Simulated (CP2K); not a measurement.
# Acetic acid: bond lengths and angles

Acetic acid (C₂H₄O₂), its geometry optimised with PBE in CP2K. Hydrogen atoms carry no label.

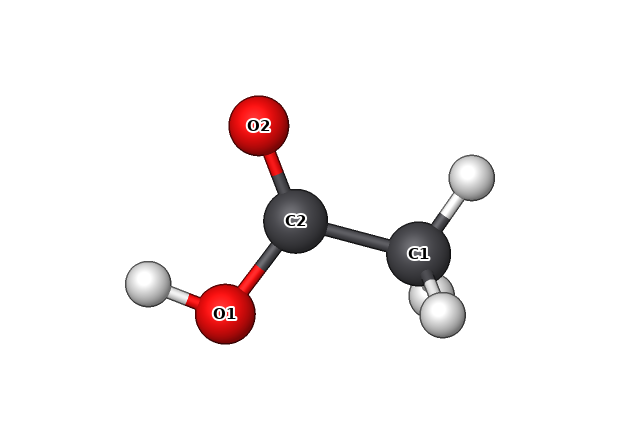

All atoms other than hydrogen lie in one plane, to within 0.01 Å. Among the bonds without hydrogen the shortest is a C–O bond with 1.219 Å, the longest a C–C bond with 1.504 Å.

```
 bond  length (Å)
C1–C2       1.504
C2–O1       1.375
C2–O2       1.219
```

| angle | degrees |
| --- | --- |
| C1–C2–O1 | 111.6 |
| C1–C2–O2 | 126.4 |
| O1–C2–O2 | 122.0 |

The run (CP2K, relaxation, PBE, C2H4O2, 8 atoms, basis TZV2P-MOLOPT) took 81 s on 2 threads of Arm Neoverse V2, shared host.
